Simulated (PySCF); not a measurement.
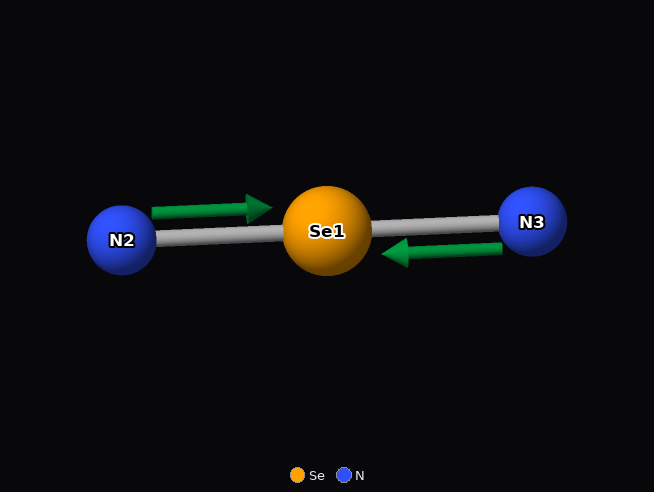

The arrows show one normal mode. Harmonic vibrations computed with RKS-based PBE0, Se def2-TZVP, N def2-TZVP; non-relativistic; density fitting (PySCF 2.14.0) at a stationary point of the same level.

Describe the motion.

Mostly in-phase stretching of 2 N–Se bonds.

At what wavenumber does it lie?

984 cm⁻¹, symmetry σg+ in D∞h, infrared intensity 0.0 km/mol; it is mode 3 of 4 counted from the lowest.

The PySCF run behind this (3 atoms in its input) took 20 s (wall time) on 2 threads of Arm Neoverse N1. The host was shared with other jobs.
